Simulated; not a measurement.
Ge$_{2}$H$_{8}$: several calculations on one system

Part 1: Relaxation

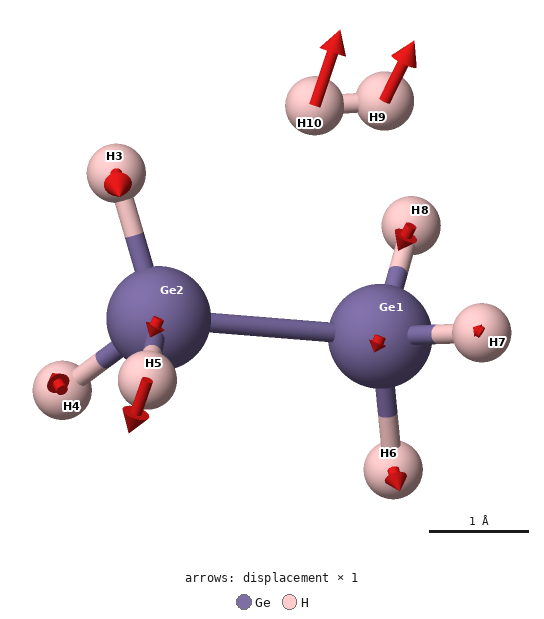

A relaxation of Ge2H8. The starting structure is drawn; red arrows show the displacements, at their true length. The two geometries are superimposed by the best rigid fit.

A ball-and-stick model, seen from a free direction.

The run was meant to prepare an end point of a later path (reaction) calculation, from a guessed geometry; whether the relaxed structure still is that end point isn't judged here.

Computed with an electronic-structure code, RKS PBE0-D4/def2-SVP. (no spin polarisation; force threshold 0.03 eV/Å; at most 50 steps)

Q: Which element moves most?

A: Hydrogen: up to 0.82 Å, against 0.22 Å for germanium.

Q: What happened in the run?

A: The atom that moves furthest after the best rigid fit is H10 (0.82 Å). Largest moves by element: H 0.82 Å, Ge 0.22 Å. Among the contacts that change: H9–H10 0.719 → 0.761 Å, Ge1–Ge2 2.404 → 2.421 Å. Among other motions, groups turn about Ge1–Ge2 by about 25°. Over 15 accepted moves (20 points after the start) the energy falls by 0.163 eV. The largest force component goes from 1.6 to 0.01 eV/Å. The line search rejected the trial steps at points 3, 6, 15, 17, 19 of the run, counted from 0. The forces were under the threshold at step 7 (counted from 0), but the run went on from there.

Limits of the set-up: the start holds two separate molecules, 2.2 Å apart at their closest, whose relative position is a soft coordinate.

Part 2: Relaxation

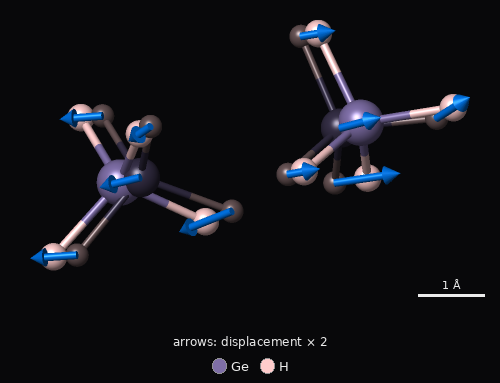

This is a relaxation of Ge2H8. The starting structure is drawn faded, the final one solid; blue arrows show the displacements, magnified 2 times. The two geometries are superimposed by the best rigid fit.

A ball-and-stick model, seen at a tilt.

The run was meant to prepare an end point of a later path (reaction) calculation, from a guessed geometry; whether the relaxed structure still is that end point isn't judged here.

Method: RKS PBE0-D4/def2-SVP.

Input
```yaml
crystal:
  periodic: [false, false, false]
  atoms:
    - { symbol: Ge, position_ang: [-0.314258, 0.066628, -0.492976] }
    - { symbol: Ge, position_ang: [-0.353456, -0.066934, 3.116871] }
    - { symbol: H, position_ang: [-0.757572, -0.20231, 4.595329] }
    - { symbol: H, position_ang: [0.604128, -1.209869, 2.744752] }
    - { symbol: H, position_ang: [0.352968, 1.280627, 2.907948] }
    - { symbol: H, position_ang: [0.876179, 0.176839, 0.471151] }
    - { symbol: H, position_ang: [-0.353614, 1.308838, -1.398151] }
    - { symbol: H, position_ang: [-0.146365, -1.190801, -1.361728] }
    - { symbol: H, position_ang: [-1.609584, -0.031516, 0.341759] }
    - { symbol: H, position_ang: [-1.601927, -0.131502, 2.210445] }
basis:
  gaussian: { orbitals: def2-SVP }
hamiltonian:
  xc: pbe0
  dispersion: d4
relax:
  f_tol: 0.03
  max_steps: 50
output:
  orbitals: {}
```

Run as
```bash
dft run input.yaml --threads 2 --pin off --max-ram 3072MiB --backend cpu --events-out ev --progress --plain --runs-dir out
```

Describe the change and its energy.

Over 4 geometry steps the energy falls by 0.203 eV. The largest force component goes from 0.44 to 0.011 eV/Å. H10 moves most after the best rigid fit: 0.54 Å. By element the largest moves are H 0.54 Å, Ge 0.37 Å. The run took 14 s on 2 threads of Arm Neoverse V1 (shared host), peak memory 0.25 GiB.

Part 3: Path

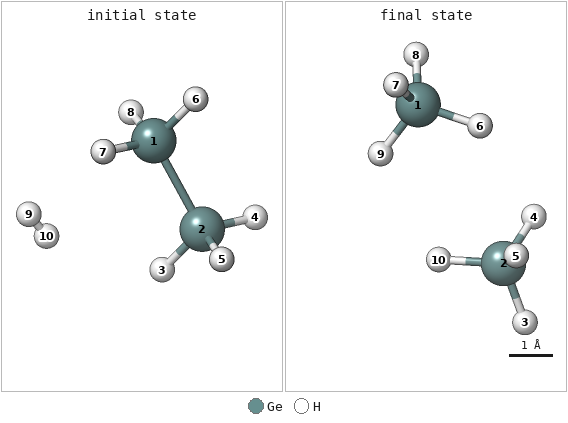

The two relaxed end points of a path for Ge$_{2}$H$_{8}$, made up at the start of Ge$_{2}$H$_{6}$ and H₂. A ball-and-stick model, seen from a free direction.

Theory: RKS PBE0-D4/def2-SVP.

Run with 7 movable images; climbing image; force threshold 0.05 eV/Å; iteration limit 60.

Start:
```xyz
10

Ge    0.3637   -0.0093    0.2063
Ge    0.3720   -0.0136    2.6275
H    -1.0502   -0.2402    3.1729
H     1.2835   -1.1354    3.1593
H     0.8922    1.3333    3.1631
H     1.8050    0.1214   -0.3214
H    -0.4650    1.1698   -0.3348
H    -0.2376   -1.3213   -0.3302
H    -3.1540    0.1765    0.5389
H    -3.1130   -0.0811    1.2539
```

End:
```xyz
10

Ge   -0.2749    0.0489   -0.8573
Ge   -0.3857   -0.0489    3.4835
H    -0.6533   -0.1284    4.9955
H     0.4923   -1.2361    3.0549
H     0.3372    1.2688    3.1591
H     0.8089    0.1411    0.2291
H    -0.1755    1.2706   -1.7840
H    -0.0705   -1.2352   -1.6763
H    -1.6605    0.0194   -0.1952
H    -1.7214   -0.1002    2.7260
```

What barrier does the band find between them, and by what path?

The energy climbs by 321.3 kJ/mol to image 3 and then falls by 316.8 kJ/mol, so the end point sits at +4.5 kJ/mol. Breaking: Ge1–Ge2 (2.42 → 2.88 at the top → 4.34 Å), H9–H10 (0.76 → 1.10 at the top → 2.92 Å). Forming: Ge1–H9 (3.54 → 1.99 at the top → 1.54 Å), Ge2–H10 (3.75 → 1.83 at the top → 1.54 Å). The band converged in 60 iterations, with a climbing image at the top. At the top, the vibrational analysis gives one imaginary mode (1816i cm⁻¹), as a transition state must have.

Energies of the converged images:

```json
{"image": "0", "path (Å)": "0.00", "E (kJ/mol)": "0.0"}
{"image": "1", "path (Å)": "1.74", "E (kJ/mol)": "0.4"}
{"image": "2", "path (Å)": "3.48", "E (kJ/mol)": "13.6"}
{"image": "3", "path (Å)": "5.22", "E (kJ/mol)": "321.3"}
{"image": "4", "path (Å)": "6.63", "E (kJ/mol)": "29.0"}
{"image": "5", "path (Å)": "8.03", "E (kJ/mol)": "3.7"}
{"image": "6", "path (Å)": "9.44", "E (kJ/mol)": "4.1"}
{"image": "7", "path (Å)": "10.84", "E (kJ/mol)": "3.7"}
{"image": "8", "path (Å)": "12.25", "E (kJ/mol)": "4.5"}
```

The geometry at the top of the path:

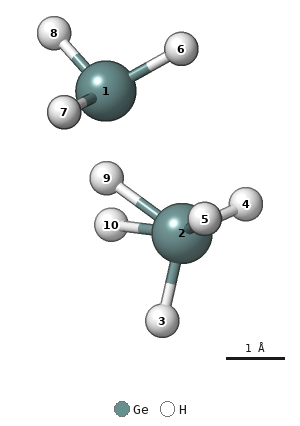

Limits of the set-up: the start holds two separate molecules, 2.8 Å apart at their closest, whose relative position is a soft coordinate.
